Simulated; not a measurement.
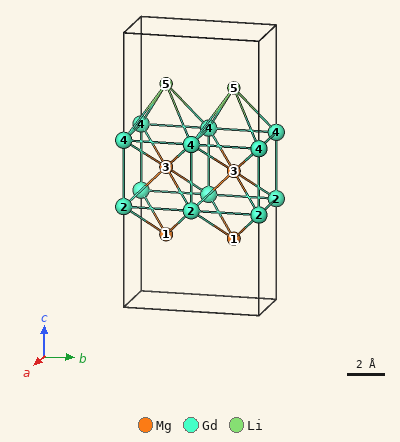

The structure (ball-and-stick view of the 1 × 2 repeat of the cell, with the vacuum cut short, seen slightly off an axis; atoms are numbered from 1 in the order of the input).

# Single-point calculation, with input and output: LiGd2Mg2 (part 1 of 2)

System: LiGd2Mg2 (slab, 5 atoms in the cell).
Method: DFT PBE, scalar-relativistic, plane waves, PAW, spin-polarised.

It belongs to a series of runs on one base structure; here: Li lifted by +0.70 A from its best place. Figures and captions count atoms from 1; the log counts them from 0 in places.

**What the program printed**
```
Gd: projections on atomic orbitals take those of the free atom [Kr 4d10] 4f7 5s2 5p6 5d1 6s2, of charge +0.00 (hamiltonian.pseudopotentials.projection_atoms); the dataset's partial waves leave at most 2.5e-4 of an orbital's norm unspanned inside its sphere
Engine: dft, aarch64-unknown-linux-gnu
Pseudopotentials: kind: paw
Pseudopotential: Mg, paw, valence charge 10, recommended cutoff 420 eV (normal), Mg.paw
Pseudopotential: Gd, paw, valence charge 18, recommended cutoff 420 eV (normal), Gd.paw
Pseudopotential: Li, paw, valence charge 3, recommended cutoff 420 eV (normal), Li.paw
Functional definition: PBE
  parameter kappa = 0.804
  parameter beta = 0.06672455060314922
  exchange = pbe_x(kappa = kappa, mu = beta*pi^2/3)
  correlation = pbe_c(beta = beta)
Crystal: 5 atoms, lattice volume = 363.829 Å³
Basis set: ecut = 420 eV, 7115 PW (Γ), exchange–correlation on 54×54×360 points (8 copies of the dense FFT grid, shifted against one another)
Bands: 46, of which v1, the nominal top of the filled ones, is band 30 counted from 1 (29 counted from 0)
Symmetry: 8 space group operations
k-points: 15 of 64
Non-local potential: Mg, projectors of the file, l = 0: 3, l = 1: 2, l = 2: 1
Non-local potential: Gd, projectors of the file, l = 0: 3, l = 1: 2, l = 2: 2, l = 3: 3
Non-local potential: Li, projectors of the file, l = 0: 3, l = 1: 2, l = 2: 1
PAW form: soft (Blöchl's): semilocal exchange-correlation on the pseudo side does not see the compensation charge
PAW one-centre angular grid: Mg, 110 points (default); XC on 64 Gauss nodes
PAW one-centre angular grid: Gd, 590 points (default); XC on 64 Gauss nodes
PAW one-centre angular grid: Li, 110 points (default); XC on 64 Gauss nodes
Initial density: superposition of atomic densities (neutral atoms: chi_scale 0, normalization atom)
Starting moments: Σ|m| = 16.69 μB on 3 of 5 sites
Initial wavefunctions: pseudopotential atomic-orbital guess
Functional: x = pbe(κ = 0.804, μ = 0.2195149727645171), c = pbe(β = 0.06672455060314922)
SCF iter   1: F=—  HF=-22710.903492 eV  |F-HF|=—  |Δ(HF+E_count)|=         —  Δρ=1.14e-1 (↑9.32e-2 ↓1.14e-1)  dr2=1.30e1  dr2_m=3.55e1  M=16.906 μB ∫|m|=16.924 μB  β_m=0.30  ethr=3.10e-3  p=-0.000 e·Å  D=-5.24e-7 V/Å  ΔV_dip=0.00 eV  dr2_dipole=5.18e-1  V_vac-E_F(+/−)=5.43/5.43 eV  ⟨swp⟩=8.7  Hψ=6451  notcnv=0
efield: sawtooth ramp at fractional position 0.9958 (placed from the atoms, in the widest stretch of the axis that holds none; the zero of the levels goes with the place), width 0.0400; the density the first Hamiltonian is built on has a dipole p = -0.000 e·Å; the dipole correction subtracts the counter field D = -5.24e-7 V/Å, which shifts the + side's vacuum level by +0.00 eV against the − side's; the planar-averaged density in the ramp window peaks in size at 1.0e-6 e/Å³
preconditioner: auto → LDOS  [metal: Δε(μ)=0.035 eV  Ē_g=4.034 eV  σ=0.100 eV  W_gap=0.20  n_scr=50 (ndim 8)  ℏωp=9.7 eV  f_vac=0.510  D(μ)=3.77/eV (n_scr^D=10)]
spin=Collinear: LDOS preconditioning applied to the charge; magnetization (m = ρ↑ − ρ↓) channel mixes plain (no charge-response kernel on spin).
SCF iter   2: F=—  HF=-22712.636304 eV  |F-HF|=—  |Δ(HF+E_count)|=    1.73e0  Δρ=7.02e-2 (↑7.02e-2 ↓6.00e-2)  dr2=5.12e0  dr2_m=1.41e1  M=15.610 μB ∫|m|=15.619 μB  β_m=0.30  ethr=3.10e-3  p=0.061 e·Å  D=3.02e-2 V/Å  ΔV_dip=-0.75 eV  dr2_dipole=1.14e-3  V_vac-E_F(+/−)=3.99/4.74 eV  ⟨swp⟩=2.9  Hψ=2418  notcnv=0  defer=125  κ⁻¹=1.0e0(r=1)
SCF iter   3: F=—  HF=-22713.934148 eV  |F-HF|=—  |Δ(HF+E_count)|=    1.30e0  Δρ=6.15e-2 (↑5.20e-2 ↓6.15e-2)  dr2=1.47e0  dr2_m=1.07e1  M=16.321 μB ∫|m|=16.330 μB  β_m=0.30  ethr=3.10e-3  p=0.069 e·Å  D=3.46e-2 V/Å  ΔV_dip=-0.86 eV  dr2_dipole=1.17e-2  V_vac-E_F(+/−)=3.30/4.15 eV  ⟨swp⟩=2.6  Hψ=1574  notcnv=0  defer=124  κ⁻¹=4.3e-1(r=2)
SCF iter   4: F=—  HF=-22714.667965 eV  |F-HF|=—  |Δ(HF+E_count)|=   7.34e-1  Δρ=4.58e-2 (↑3.72e-2 ↓4.58e-2)  dr2=9.04e-1  dr2_m=5.71e0  M=16.263 μB ∫|m|=16.269 μB  β_m=0.30  ethr=2.50e-3  p=0.082 e·Å  D=4.10e-2 V/Å  ΔV_dip=-1.02 eV  dr2_dipole=2.60e-1  V_vac-E_F(+/−)=2.56/3.58 eV  ⟨swp⟩=3.3  Hψ=2138  notcnv=0  defer=108  κ⁻¹=1.9e-3(r=3)
SCF iter   5: F=—  HF=-22715.128171 eV  |F-HF|=—  |Δ(HF+E_count)|=   4.60e-1  Δρ=3.44e-2 (↑2.58e-2 ↓3.44e-2)  dr2=1.24e0  dr2_m=2.99e0  M=16.163 μB ∫|m|=16.168 μB  β_m=0.30  ethr=1.53e-3  p=0.089 e·Å  D=4.43e-2 V/Å  ΔV_dip=-1.10 eV  dr2_dipole=4.15e-1  V_vac-E_F(+/−)=2.48/3.58 eV  ⟨swp⟩=1.7  Hψ=1750  notcnv=0  defer=106  κ⁻¹=1.6e-3(r=4)
SCF iter   6: F=—  HF=-22715.356151 eV  |F-HF|=—  |Δ(HF+E_count)|=   2.28e-1  Δρ=2.48e-2 (↑1.84e-2 ↓2.48e-2)  dr2=1.09e0  dr2_m=1.52e0  M=16.012 μB ∫|m|=16.018 μB  β_m=0.30  ethr=1.53e-3  p=0.062 e·Å  D=3.10e-2 V/Å  ΔV_dip=-0.77 eV  dr2_dipole=1.37e-1  V_vac-E_F(+/−)=2.37/3.13 eV  ⟨swp⟩=2.4  Hψ=1634  notcnv=0  defer=106  κ⁻¹=2.4e-4(r=5)
SCF iter   7: F=—  HF=-22715.475461 eV  |F-HF|=—  |Δ(HF+E_count)|=   1.19e-1  Δρ=1.95e-2 (↑1.20e-2 ↓1.95e-2)  dr2=7.70e-1  dr2_m=7.97e-1  M=15.969 μB ∫|m|=15.975 μB  β_m=1.20  ethr=1.53e-3  p=0.049 e·Å  D=2.44e-2 V/Å  ΔV_dip=-0.60 eV  dr2_dipole=1.49e-2  V_vac-E_F(+/−)=2.56/3.16 eV  ⟨swp⟩=1.6  Hψ=1709  notcnv=0  defer=105
Mixer restart at iter 7: flushing history
spin-set hold released at iteration 7 (site moments contracting): the magnetisation degrees of freedom join the quasi-Newton model from the next iteration; the mixer history was flushed
SCF iter   8: F=—  HF=-22715.302042 eV  |F-HF|=—  |Δ(HF+E_count)|=   1.73e-1  Δρ=5.26e-3 (↑5.26e-3 ↓3.30e-3)  dr2=3.69e-1  dr2_m=4.33e-2  M=15.551 μB ∫|m|=15.559 μB  β_m=0.31  ethr=1.31e-3  p=0.050 e·Å  D=2.49e-2 V/Å  ΔV_dip=-0.62 eV  dr2_dipole=2.82e-2  V_vac-E_F(+/−)=2.61/3.23 eV  ⟨swp⟩=2.4  Hψ=2420  notcnv=0  defer=105
density mixer auto → msr1: a metal under ldos (density of states about μ 3.15 of a free-electron gas's, 50 screened modes)
SCF iter   9: F=—  HF=-22715.411094 eV  |F-HF|=—  |Δ(HF+E_count)|=   1.09e-1  Δρ=5.48e-3 (↑5.48e-3 ↓2.26e-3)  dr2=4.00e-1  dr2_m=2.29e-2  M=15.600 μB ∫|m|=15.609 μB  β_m=0.62  ethr=6.26e-4  p=0.051 e·Å  D=2.52e-2 V/Å  ΔV_dip=-0.62 eV  dr2_dipole=1.02e-2  V_vac-E_F(+/−)=2.64/3.26 eV  ⟨swp⟩=1.7  Hψ=1726  notcnv=1  defer=112
SCF iter  10: F=—  HF=-22715.864415 eV  |F-HF|=—  |Δ(HF+E_count)|=   4.53e-1  Δρ=7.45e-2 (↑5.44e-3 ↓7.45e-2)  dr2=3.12e1  dr2_m=4.80e0  M=13.612 μB ∫|m|=13.624 μB  β_m=0.36  ethr=6.26e-4  p=0.052 e·Å  D=2.58e-2 V/Å  ΔV_dip=-0.64 eV  dr2_dipole=2.64e0  V_vac-E_F(+/−)=3.03/3.67 eV  ⟨swp⟩=3.0  Hψ=2578  notcnv=0  defer=112  recentre
SCF iter  11: F=—  HF=-22715.550547 eV  |F-HF|=—  |Δ(HF+E_count)|=   3.14e-1  Δρ=5.97e-3 (↑1.85e-3 ↓5.97e-3)  dr2=3.37e-1  dr2_m=1.72e-2  M=15.503 μB ∫|m|=15.513 μB  β_m=0.34  ethr=6.26e-4  p=0.050 e·Å  D=2.50e-2 V/Å  ΔV_dip=-0.62 eV  dr2_dipole=1.59e-2  V_vac-E_F(+/−)=2.75/3.37 eV  ⟨swp⟩=3.3  Hψ=2835  notcnv=0  defer=123
SCF iter  12: F=—  HF=-22715.535175 eV  |F-HF|=—  |Δ(HF+E_count)|=   1.54e-2  Δρ=6.12e-3 (↑7.64e-4 ↓6.12e-3)  dr2=2.62e-1  dr2_m=2.88e-2  M=15.543 μB ∫|m|=15.553 μB  β_m=0.29  ethr=5.71e-4  p=0.050 e·Å  D=2.49e-2 V/Å  ΔV_dip=-0.62 eV  dr2_dipole=1.23e-2  V_vac-E_F(+/−)=2.75/3.37 eV  ⟨swp⟩=1.6  Hψ=1532  notcnv=0  defer=121
SCF iter  13: F=—  HF=-22715.524371 eV  |F-HF|=—  |Δ(HF+E_count)|=   1.08e-2  Δρ=5.27e-3 (↑4.54e-4 ↓5.27e-3)  dr2=2.38e-1  dr2_m=2.17e-2  M=15.465 μB ∫|m|=15.476 μB  β_m=0.19  ethr=4.43e-4  p=0.050 e·Å  D=2.47e-2 V/Å  ΔV_dip=-0.61 eV  dr2_dipole=2.52e-2  V_vac-E_F(+/−)=2.78/3.39 eV  ⟨swp⟩=1.5  Hψ=1372  notcnv=0  defer=121
SCF iter  14: F=—  HF=-22715.516698 eV  |F-HF|=—  |Δ(HF+E_count)|=   7.67e-3  Δρ=4.44e-3 (↑3.72e-4 ↓4.44e-3)  dr2=1.40e-1  dr2_m=1.75e-2  M=15.428 μB ∫|m|=15.439 μB  β_m=0.13  ethr=4.04e-4  p=0.050 e·Å  D=2.47e-2 V/Å  ΔV_dip=-0.61 eV  dr2_dipole=1.20e-2  V_vac-E_F(+/−)=2.78/3.39 eV  ⟨swp⟩=1.3  Hψ=1435  notcnv=0  defer=118
SCF iter  15: F=—  HF=-22715.509773 eV  |F-HF|=—  |Δ(HF+E_count)|=   6.92e-3  Δρ=2.72e-3 (↑3.54e-4 ↓2.72e-3)  dr2=4.96e-2  dr2_m=7.19e-3  M=15.347 μB ∫|m|=15.360 μB  β_m=0.11  ethr=2.36e-4  p=0.050 e·Å  D=2.47e-2 V/Å  ΔV_dip=-0.61 eV  dr2_dipole=4.03e-3  V_vac-E_F(+/−)=2.80/3.41 eV  ⟨swp⟩=1.2  Hψ=1272  notcnv=0  defer=118
SCF iter  16: F=—  HF=-22715.508044 eV  |F-HF|=—  |Δ(HF+E_count)|=   1.73e-3  Δρ=1.69e-3 (↑3.70e-4 ↓1.69e-3)  dr2=1.75e-2  dr2_m=3.21e-3  M=15.318 μB ∫|m|=15.331 μB  β_m=0.06  ethr=8.40e-5  p=0.050 e·Å  D=2.48e-2 V/Å  ΔV_dip=-0.61 eV  dr2_dipole=1.06e-3  V_vac-E_F(+/−)=2.80/3.41 eV  ⟨swp⟩=1.0  Hψ=1261  notcnv=0  defer=118
SCF iter  17: F=—  HF=-22715.507636 eV  |F-HF|=—  |Δ(HF+E_count)|=   4.09e-4  Δρ=5.57e-4 (↑3.51e-4 ↓5.57e-4)  dr2=4.04e-3  dr2_m=1.02e-4  M=15.259 μB ∫|m|=15.274 μB  β_m=0.12  ethr=2.97e-5  p=0.050 e·Å  D=2.48e-2 V/Å  ΔV_dip=-0.61 eV  dr2_dipole=4.80e-4  V_vac-E_F(+/−)=2.81/3.43 eV  ⟨swp⟩=1.5  Hψ=1358  notcnv=0  defer=118
SCF iter  18: F=—  HF=-22715.507548 eV  |F-HF|=—  |Δ(HF+E_count)|=   8.81e-5  Δρ=3.83e-4 (↑2.74e-4 ↓3.83e-4)  dr2=1.06e-3  dr2_m=2.86e-4  M=15.289 μB ∫|m|=15.303 μB  β_m=0.21  ethr=6.85e-6  p=0.050 e·Å  D=2.48e-2 V/Å  ΔV_dip=-0.61 eV  dr2_dipole=1.18e-6  V_vac-E_F(+/−)=2.81/3.42 eV  ⟨swp⟩=1.0  Hψ=1271  notcnv=0  defer=118
SCF iter  19: F=—  HF=-22715.507985 eV  |F-HF|=—  |Δ(HF+E_count)|=   4.38e-4  Δρ=8.66e-4 (↑1.14e-4 ↓8.66e-4)  dr2=6.29e-3  dr2_m=5.47e-4  M=15.264 μB ∫|m|=15.279 μB  β_m=0.14  ethr=1.79e-6  p=0.050 e·Å  D=2.48e-2 V/Å  ΔV_dip=-0.61 eV  dr2_dipole=8.13e-4  V_vac-E_F(+/−)=2.82/3.43 eV  ⟨swp⟩=2.0  Hψ=1648  notcnv=0  defer=118  recentre
SCF iter  20: F=—  HF=-22715.507715 eV  |F-HF|=—  |Δ(HF+E_count)|=   2.71e-4  Δρ=1.53e-4 (↑1.48e-4 ↓1.53e-4)  dr2=4.63e-4  dr2_m=2.09e-5  M=15.281 μB ∫|m|=15.295 μB  β_m=0.13  ethr=1.79e-6  p=0.050 e·Å  D=2.48e-2 V/Å  ΔV_dip=-0.61 eV  dr2_dipole=5.52e-5  V_vac-E_F(+/−)=2.81/3.43 eV  ⟨swp⟩=1.0  Hψ=1396  notcnv=0  defer=118
SCF iter  21: F=—  HF=-22715.507826 eV  |F-HF|=—  |Δ(HF+E_count)|=   1.11e-4  Δρ=2.64e-4 (↑8.03e-5 ↓2.64e-4)  dr2=6.83e-4  dr2_m=4.58e-5  M=15.278 μB ∫|m|=15.293 μB  β_m=0.09  ethr=7.85e-7  p=0.050 e·Å  D=2.48e-2 V/Å  ΔV_dip=-0.61 eV  dr2_dipole=8.51e-5  V_vac-E_F(+/−)=2.82/3.43 eV  ⟨swp⟩=1.7  Hψ=1304  notcnv=0  defer=118
SCF iter  22: F=—  HF=-22715.507884 eV  |F-HF|=—  |Δ(HF+E_count)|=   5.89e-5  Δρ=2.08e-4 (↑4.45e-5 ↓2.08e-4)  dr2=3.80e-4  dr2_m=3.48e-5  M=15.279 μB ∫|m|=15.295 μB  β_m=0.06  ethr=7.85e-7  p=0.050 e·Å  D=2.47e-2 V/Å  ΔV_dip=-0.61 eV  dr2_dipole=3.45e-5  V_vac-E_F(+/−)=2.82/3.43 eV  ⟨swp⟩=1.4  Hψ=1290  notcnv=0  defer=118
SCF iter  23: F=—  HF=-22715.507886 eV  |F-HF|=—  |Δ(HF+E_count)|=   1.33e-6  Δρ=3.70e-5 (↑3.70e-5 ↓3.31e-5)  dr2=2.07e-5  dr2_m=2.88e-6  M=15.284 μB ∫|m|=15.300 μB  β_m=0.53  ethr=6.44e-7  p=0.050 e·Å  D=2.47e-2 V/Å  ΔV_dip=-0.61 eV  dr2_dipole=9.05e-8  V_vac-E_F(+/−)=2.82/3.43 eV  ⟨swp⟩=1.0  Hψ=1261  notcnv=0  defer=118
SCF iter  24: F=—  HF=-22715.507705 eV  |F-HF|=—  |Δ(HF+E_count)|=   1.81e-4  Δρ=2.49e-5 (↑2.49e-5 ↓2.49e-5)  dr2=7.64e-6  dr2_m=1.53e-6  M=15.283 μB ∫|m|=15.299 μB  β_m=0.77  ethr=3.51e-8  p=0.050 e·Å  D=2.47e-2 V/Å  ΔV_dip=-0.61 eV  dr2_dipole=2.34e-7  V_vac-E_F(+/−)=2.81/3.43 eV  ⟨swp⟩=2.0  Hψ=1548  notcnv=0  defer=119
SCF iter  25: F=—  HF=-22715.507721 eV  |F-HF|=—  |Δ(HF+E_count)|=   1.56e-5  Δρ=4.01e-5 (↑9.79e-6 ↓4.01e-5)  dr2=6.95e-6  dr2_m=1.20e-6  M=15.284 μB ∫|m|=15.301 μB  β_m=0.64  ethr=1.29e-8  p=0.050 e·Å  D=2.47e-2 V/Å  ΔV_dip=-0.61 eV  dr2_dipole=1.02e-8  V_vac-E_F(+/−)=2.81/3.42 eV  ⟨swp⟩=2.2  Hψ=1847  notcnv=0  defer=119
SCF iter  26: F=—  HF=-22715.507721 eV  |F-HF|=—  |Δ(HF+E_count)|=   3.07e-7  Δρ=6.39e-6 (↑5.72e-6 ↓6.39e-6)  dr2=2.04e-7  dr2_m=9.96e-8  M=15.282 μB ∫|m|=15.299 μB  β_m=0.82  ethr=1.18e-8  p=0.050 e·Å  D=2.47e-2 V/Å  ΔV_dip=-0.61 eV  dr2_dipole=8.79e-9  V_vac-E_F(+/−)=2.81/3.42 eV  ⟨swp⟩=2.1  Hψ=1525  notcnv=0  defer=119
SCF iter  27: F=—  HF=-22715.507722 eV  |F-HF|=—  |Δ(HF+E_count)|=   1.29e-6  Δρ=5.42e-6 (↑3.01e-6 ↓5.42e-6)  dr2=1.87e-7  dr2_m=3.60e-8  M=15.281 μB ∫|m|=15.298 μB  β_m=0.83  ethr=1.69e-10  p=0.050 e·Å  D=2.47e-2 V/Å  ΔV_dip=-0.61 eV  dr2_dipole=1.26e-9  V_vac-E_F(+/−)=2.81/3.42 eV  ⟨swp⟩=21.3  Hψ=11152  notcnv=0
SCF iter  28: F=—  HF=-22715.507723 eV  |F-HF|=—  |Δ(HF+E_count)|=   2.87e-7  Δρ=6.76e-6 (↑2.38e-6 ↓6.76e-6)  dr2=2.35e-7  dr2_m=4.00e-8  M=15.280 μB ∫|m|=15.297 μB  β_m=0.68  ethr=3.16e-10  p=0.050 e·Å  D=2.47e-2 V/Å  ΔV_dip=-0.61 eV  dr2_dipole=6.93e-9  V_vac-E_F(+/−)=2.81/3.42 eV  ⟨swp⟩=2.2  Hψ=1839  notcnv=0
SCF iter  29: F=-22715.507723 eV  HF=-22715.507723 eV  |F-HF|=5.80e-8  |Δ(HF+E_count)|=   3.76e-8  Δρ=3.66e-6 (↑1.76e-6 ↓3.66e-6)  dr2=6.29e-8  dr2_m=1.32e-8  M=15.279 μB ∫|m|=15.297 μB  ethr=1.69e-10  p=0.050 e·Å  D=2.47e-2 V/Å  ΔV_dip=-0.61 eV  dr2_dipole=9.08e-10  V_vac-E_F(+/−)=2.81/3.42 eV  ⟨swp⟩=8.9  Hψ=8374  notcnv=0
SCF 1 converged in 29 iterations: F = -22715.507723 eV  dr2 = 6.29e-8
  greatest PAW one-centre occupation: 1.000 electrons in one spin orbital (limit 2), on the Mg atom at site 2 (counted from 0), in its partial waves of l = 0
```

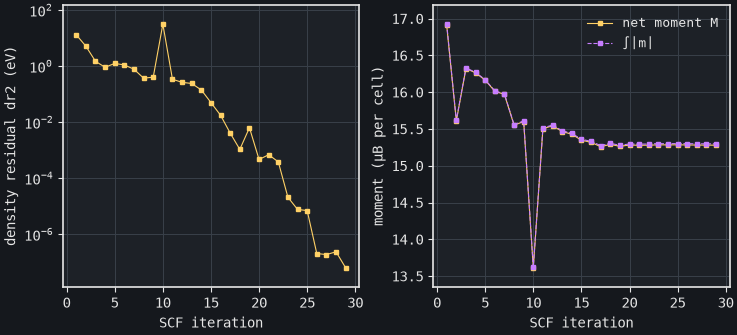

Convergence of the self-consistent field: density residual dr2 and magnetic moment against the SCF iteration. The residual falls unevenly and jumps up by a factor of two or more 2 times on the way down. The net moment goes from 16.9 to 15.3 μB per cell.

The PBE single point behind this (5 atoms in its input) took 35 s on 4 threads of Arm Neoverse V1, with a peak memory of 0.93 GiB. Launch command: `dft run input.yaml --threads 4 --pin off --max-ram 10240MiB --backend cpu --events-out ev --progress --plain --runs-dir out`. The host was shared with other jobs. The program was a development build.
